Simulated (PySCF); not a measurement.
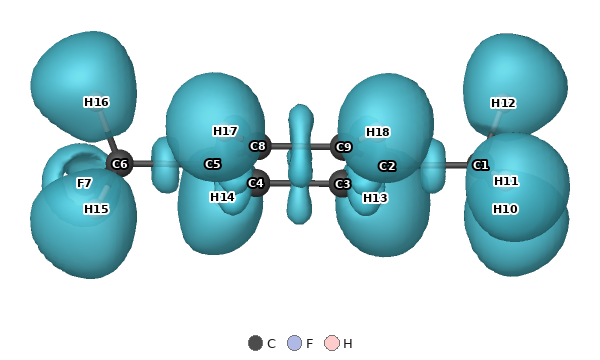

Figure. C8H9F (SMILES Cc1ccc(CF)cc1). Isosurface of the electron localisation function at 0.85 (cyan), seen from one side. Only the valence region is drawn (cores and ρ < 0.01 e/Å³ removed).

Geometry: GFN2-xTB.

Method: PBE0/pcSseg-1, SCF density, gas phase, non-relativistic (PySCF).

Input

```
{"job": {"kind": "nmr", "xc": "PBE0", "basis": "pcSseg-1"}, "charge": 0, "multiplicity": 1}
C      2.881285     0.141463     0.376545
C      1.396184     0.059736     0.193486
C      0.845669    -0.719043    -0.814997
C     -0.524126    -0.781693    -1.000080
C     -1.374251    -0.062351    -0.174337
C     -2.867940    -0.109645    -0.343176
F     -3.248106    -0.931731    -1.373132
C     -0.831310     0.722278     0.836075
C      0.537106     0.781459     1.015035
H      3.362663    -0.781192     0.060672
H      3.134961     0.335259     1.416148
H      3.286994     0.955340    -0.225582
H      1.495598    -1.285384    -1.466512
H     -0.937247    -1.392136    -1.788730
H     -3.355315    -0.495144     0.561275
H     -3.270095     0.885358    -0.572012
H     -1.486865     1.287583     1.483478
H      0.946034     1.396160     1.804186
```

Run with:

```sh
OMP_NUM_THREADS=1 python probes_run.py task.json out
```

Describe the localisation domains.

At this value the surface marks out eight regions between bonded C–C atoms (shared pairs), nine regions around hydrogen nuclei and one region wrapped around F (its lone pairs, merged into a ring or cap).

Values along some short contacts:
C–F (1.37 Å): the ELF peaks at about 0.85 between the atoms: a polar covalent bond. C–C (1.38 Å): the ELF peaks at about 0.95 between the atoms, as expected for a covalent bond.

The PBE0/pcSseg-1 NMR shielding run behind this (18 atoms in its input) took 2.1 min (wall time) on one thread (processor not recorded).
